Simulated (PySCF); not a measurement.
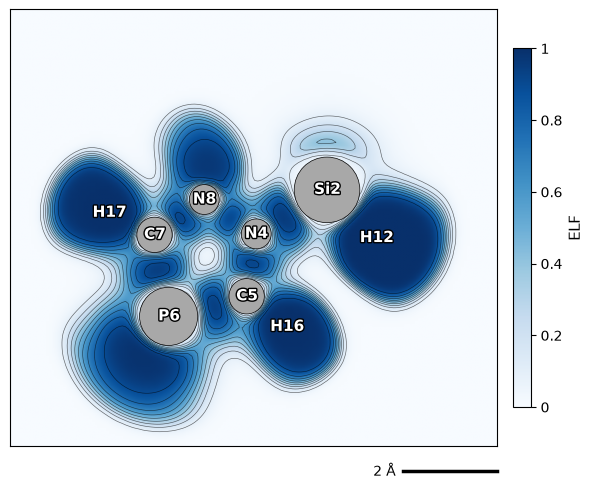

The picture shows: C4H9N2PSi (SMILES C[SiH](C)n1cpcn1). Electron localisation function on the plane of atoms P6, C7 and N8. Grey discs cover the atomic cores.

Geometry: GFN2-xTB.

Computed with wB97X-D/def2-SVPD, SCF density, gas phase in PySCF 2.14.0.

Input file:

```
{"job": {"kind": "uv", "xc": "wB97X-D", "basis": "def2-SVPD", "nstates": 8, "ntriplets": 3}, "charge": 0, "multiplicity": 1}
C     -1.794532    -0.149947     1.456217
Si    -0.894153    -0.344111    -0.199782
C     -1.103887     1.171816    -1.317162
N      0.838774    -0.472666     0.170284
C      1.717208    -1.462580    -0.077423
P      3.303425    -1.115072     0.482059
C      2.620873     0.415289     1.032933
N      1.351924     0.581326     0.794839
H     -2.868510    -0.085505     1.313320
H     -1.470077     0.754663     1.963299
H     -1.597588    -0.986473     2.120749
H     -1.201235    -1.610156    -0.878083
H     -0.517925     1.083121    -2.227670
H     -0.777943     2.072072    -0.803154
H     -2.142201     1.307534    -1.602779
H      1.368735    -2.346059    -0.580749
H      3.160114     1.198780     1.536472
```

Command:

```sh
OMP_NUM_THREADS=1 python probes_run.py task.json out
```

Describe what can be read from this map.

The section cuts through Si, N, C, P and H sites.
C–N (1.30 Å): the ELF peaks at about 0.90 between the atoms; a covalent bond.
N–N (1.33 Å): the ELF peaks at about 0.90 between the atoms: a covalent bond.
C–P (1.72 Å): the ELF peaks at about 0.95 between the atoms, as expected for localised, covalent bonding.
Si–N (1.78 Å): the ELF peaks at about 0.95 between the atoms, as expected for a shared but strongly polarised pair.
C–H (1.07 Å): the ELF climbs to about 1 towards the hydrogen, as it does in any bond to H; a covalent bond by its length.
The ELF also peaks beside P6 and N8, away from the bonds: lone-pair regions.

The TDDFT wB97X-D/def2-SVPD run behind this (17 atoms in its input) took 76 s of wall time on one thread of Arm Neoverse V1, with a peak memory of 1.1 GiB. The host was shared with other jobs.
